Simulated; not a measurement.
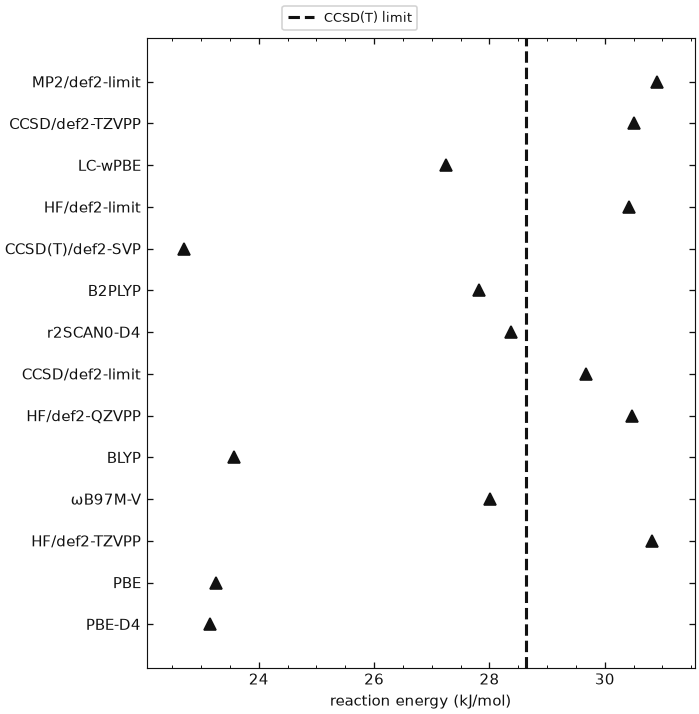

Electronic reaction energy of AlSiH₅O₂ ([OH][AlH][SiH2]O) + InNH₂Br₂ ([NH2][In]([Br])[Br]) → AlSiNH₆O ([NH2][AlH][SiH2]O) + InHOBr₂ ([OH][In]([Br])[Br]) (SMILES in brackets) at several levels (functionals in def2-TZVPP unless a basis is named), isolated molecules at PBE0-D4 triple-zeta geometries, minima by their frequencies, no zero-point or thermal terms. The line is frozen-core CCSD(T) at the basis limit (MP2 extrapolated from triple and quadruple zeta, plus CCSD(T) less MP2 in a smaller set). B2PLYP holds a correlation term that converges slowly with the basis, so part of the distance to the limit is basis error. No dispersion term is added to LC-wPBE, B2PLYP, BLYP and PBE. The distance of CCSD/def2-TZVPP and CCSD(T)/def2-SVP to the limit includes basis error. Core potentials past Kr.

### Which level comes closest to the line (CCSD(T) limit), and which misses most?

Closest r2SCAN0-D4 (28.4 kJ/mol), against 28.6 kJ/mol; farthest CCSD(T)/def2-SVP (22.7 kJ/mol).

### What range do the values span, the line included?

From 22.7 kJ/mol (CCSD(T)/def2-SVP) to 30.9 kJ/mol (MP2/def2-limit).

Caveats: no scalar relativity up to krypton; outer-core shells are correlated without core-valence functions, which makes the correlated values less sure; spin-orbit coupling is left out, and with In it can shift these values; one conformer of each flexible molecule.
